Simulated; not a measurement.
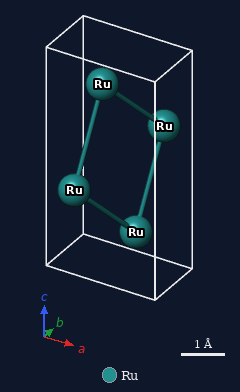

This is the input geometry for a relaxation of crystalline Ru (a generated structure, set up in P2_1/m) (coarse preliminary run). A ball-and-stick model of the cell of the calculation, seen slightly off an axis.

Computed with DFT PBE, scalar-relativistic, plane waves, PAW.

Input
```yaml
crystal:
  lattice:
    - [2.6848064162, 0.0, 0.0]
    - [0.0, 4.209542901, 0.0]
    - [-1.3965232319, 0.0, 4.9661495594]
  atoms:
    - { symbol: Ru, position: [0.172400455, 0.25, 0.3362680493] }
    - { symbol: Ru, position: [0.4311959681, 0.25, 0.8635455395] }
    - { symbol: Ru, position: [0.5688040319, 0.75, 0.1364544605] }
    - { symbol: Ru, position: [0.827599545, 0.75, 0.6637319507] }
basis:
  ecutwfc: 420
kpoints:
  mp_grid: { grid: [6, 4, 4] }
hamiltonian:
  xc: pbe
scf:
  occupations: { method: gaussian, width: 0.1 }
  lower_state_search: "off"
output:
  forces: true
  stress: true
  eigenvalues: true
relax:
  adjacent_minimum: "off"
  f_tol: 0.04
  max_steps: 70
  cell: { stress_tol: 0.4 }
```

Command:
```bash
dft run input.yaml --threads 1 --pin off --max-ram 2560MiB --backend cpu --events-out ev --progress --plain --runs-dir out
```

Where does the relaxation end?

Answer. Over 2 accepted moves (3 points after the start) the energy falls by 2.6 meV per atom. Largest force component: 0.21 eV/Å at the start, 0.017 eV/Å at the end. The pressure goes from −0.12 to 0.02 GPa. The SCF was repeated once at an unchanged geometry on a basis and grid sized afresh for the cell, which shifted the energy by less than 0.05 meV per atom at most. The largest moves relative to the cell, 0.015 Å, are those of Ru1 and Ru4. Ru4 goes along +a. Cell: a 2.685 → 2.703 Å (+0.7 %), b 4.210 → 4.187 Å (−0.5 %), c 5.159 → 5.133 Å (−0.5 %), β 105.7° → 105.1°. Volume −0.1 %. Some distances before and after: Ru1–Ru1 2.685 → 2.703 Å, Ru1–Ru2 2.698 → 2.716 Å, Ru1–Ru2 (another image) 2.619 → 2.603 Å, Ru1–Ru3 2.687 → 2.675 Å. The space group stays P2_1/m (No. 11). The run took 39 s on 1 thread of Intel(R) Xeon(R) Processor @ 2.50GHz (Skylake/Cascade Lake), on a shared host, peak memory 0.39 GiB.

Final geometry:

```
Ru
1.0
     2.70245    0.00000    0.01970
     0.00000    4.18724    0.00000
    -1.36926    0.00000    4.94732
Ru
4
Direct
  0.16680 0.25000 0.33604
  0.43155 0.25000 0.86117
  0.56845 0.75000 0.13883
  0.83320 0.75000 0.66396
```

After the run, drawn alike:

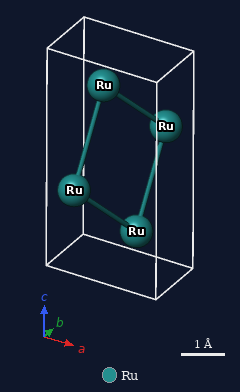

Limits of the set-up: the k-point mesh is coarse for a cell with partly filled bands.
